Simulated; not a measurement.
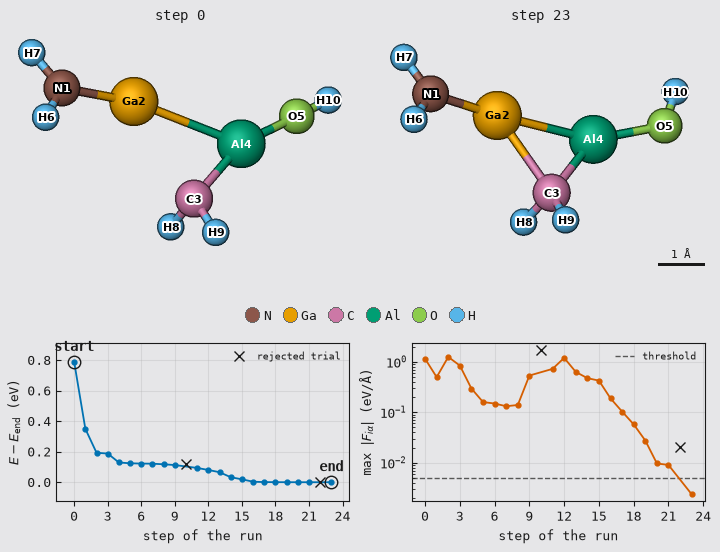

First and last geometry of a relaxation of CH5AlGaNO, with the history of the run. The picture is a ball-and-stick view, seen at a tilt.

The start comes from GFN2-xTB.

All numbers below come from RKS PBE0-D4/def2-TZVP.

Input
```yaml
crystal:
  periodic: [false, false, false]
  atoms:
    - {symbol: N, position_ang: [-2.823030, 0.185210, -0.203240]}
    - {symbol: Ga, position_ang: [-0.973350, 0.235020, -0.564310]}
    - {symbol: C, position_ang: [0.672880, -0.632700, 1.124280]}
    - {symbol: Al, position_ang: [1.659770, 0.251750, -0.281440]}
    - {symbol: O, position_ang: [2.913270, 0.840290, -1.180110]}
    - {symbol: H, position_ang: [-3.225660, -0.143420, 0.670760]}
    - {symbol: H, position_ang: [-3.602890, 0.446960, -0.797480]}
    - {symbol: H, position_ang: [0.717730, -1.688680, 0.776820]}
    - {symbol: H, position_ang: [1.034070, -0.671340, 2.164220]}
    - {symbol: H, position_ang: [3.627220, 1.176910, -1.709500]}
basis:
  gaussian: {orbitals: def2-TZVP}
hamiltonian: {xc: pbe0, dispersion: d4}
relax: {f_tol: 0.005, max_steps: 150}
```

Launched with:
```bash
dft run in.yaml --threads 4 --pin off --events-out ev --progress --plain --max-ram 10444MiB
```

**Read the history and describe the run.**

It converged. The largest moves after the best rigid fit, 0.37 Å, are those of H9 and H10. By element the largest moves are H 0.37 Å, Ga 0.31 Å, O 0.31 Å, Al 0.29 Å, N 0.23 Å, C 0.17 Å. Near-neighbour distances that change, for instance: Ga2–C3 2.513 → 2.072 Å, Ga2–Al4 2.648 → 2.395 Å, N1–Ga2 1.885 → 1.812 Å, Al4–O5 1.651 → 1.692 Å. Among the angles between lasting bonds that change: Al4–O5–H10 179.1° → 124.3°, Ga2–Al4–O5 134.4° → 156.7°, C3–Al4–O5 161.3° → 140.0°. Over 21 accepted moves (23 points after the start) the energy falls by 0.788 eV. The largest force component goes from 1.2 to 0.0024 eV/Å. The line search rejected the trial steps at points 10, 22 of the run, counted from 0. Cost: 53 s on 4 threads of Intel Xeon 6975P-C, with other jobs on the host.

```
step  E − E(0), eV  largest force component, eV/Å      note
   0        0.0000                         1.1521          
   1       -0.4382                         0.4980          
   2       -0.5948                         1.2532          
   3       -0.6001                         0.8437          
   4       -0.6585                         0.2956          
   5       -0.6638                         0.1595          
   6       -0.6656                         0.1490          
   7       -0.6664                         0.1319          
   8       -0.6703                         0.1394          
   9       -0.6753                         0.5353          
  10       -0.6657                         1.7205  rejected
  11       -0.6943                         0.7258          
  12       -0.7077                         1.1995          
  13       -0.7223                         0.6326          
  14       -0.7551                         0.4752          
  15       -0.7688                         0.4248          
  16       -0.7846                         0.1887          
  17       -0.7870                         0.1032          
  18       -0.7875                         0.0576          
  19       -0.7878                         0.0275          
  20       -0.7879                         0.0097          
  21       -0.7879                         0.0090          
  22       -0.7879                         0.0206  rejected
  23       -0.7879                         0.0024
```
